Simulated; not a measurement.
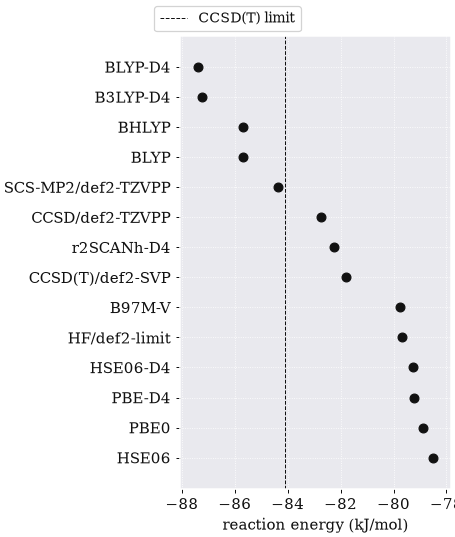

Electronic reaction energy of AlSiPH₆ ([SiH3][AlH][PH2]) + GeH₄SO ([OH][GeH2][SH]) → GePH₅S ([PH2][GeH2][SH]) + AlSiH₅O ([OH][AlH][SiH3]) (SMILES in brackets) at several levels (functionals in def2-TZVPP unless a basis is named), isolated molecules at PBE0-D4 triple-zeta geometries, minima by their frequencies, no zero-point or thermal terms. The line is frozen-core CCSD(T) at the basis limit (MP2 extrapolated from triple and quadruple zeta, plus CCSD(T) less MP2 in a smaller set). No dispersion term is added to BHLYP, BLYP, PBE0 and HSE06. The distance of SCS-MP2/def2-TZVPP, CCSD/def2-TZVPP and CCSD(T)/def2-SVP to the limit includes basis error.

Which level comes closest to the line (CCSD(T) limit), and which misses most?

Closest SCS-MP2/def2-TZVPP (−84.4 kJ/mol), against −84.1 kJ/mol; farthest HSE06 (−78.5 kJ/mol).

What do zero-point energy and temperature add?

Zero-point change 0.7 kJ/mol; at 298.15 K and 1 bar the CCSD(T) limit plus thermal terms gives an enthalpy of reaction of −83.6 and a free energy of −83.7 kJ/mol (harmonic PBE0-D4 modes, ideal gas).

Note: no scalar relativity up to krypton; outer-core shells are correlated without core-valence functions, which makes the correlated values less sure.
